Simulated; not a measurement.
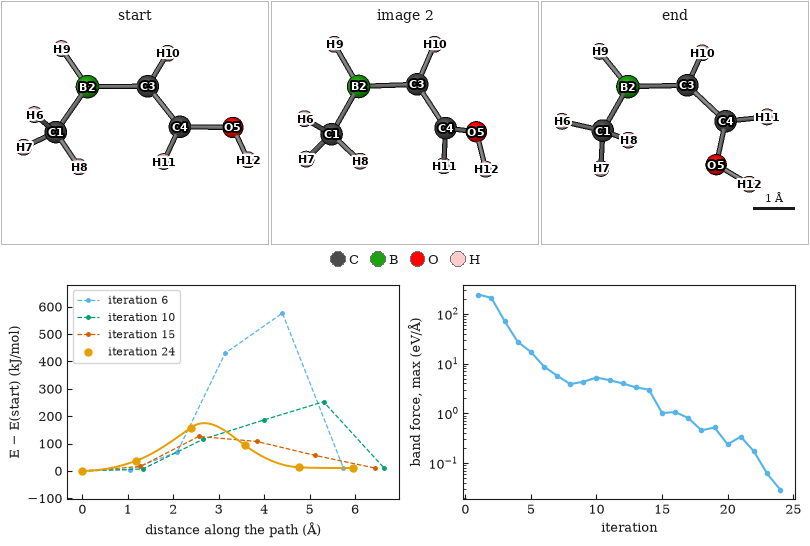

NEB run on C3H7BO. Images are numbered from 0 (start) to 5 (end). The plot follows the band through its iterations. The picture is a ball-and-stick view, seen at a tilt.

The calculation used an electronic-structure code, RKS PBE0-D4/cc-pVDZ. Settings: 4 movable images; no climbing image; force threshold 0.03 eV/Å; iteration limit 60; starting path through a guess of the saddle point.

Question: How did the profile develop, and is the result final?

Answer: The run is converged, with reservations. The band converged in 24 iterations. The largest component of the band force went from 250 to 0.029 eV/Å. No image climbed, so unless symmetry puts the highest image on the saddle point, the true maximum along this path can be higher. The first iteration put the highest image at 6809.6 kJ/mol. The highest point, image 2, lies 157.4 kJ/mol above the start and 146.7 kJ/mol above the end; the end is at +10.8 kJ/mol relative to the start.

Cost: the PBE0-D4/cc-pVDZ path search behind this (12 atoms in its input) took 2.7 min of wall time on 2 threads of AMD EPYC 9R14 (Zen 4), with a peak memory of 0.24 GiB. The host was shared, so the time is rough. The program was a development build.
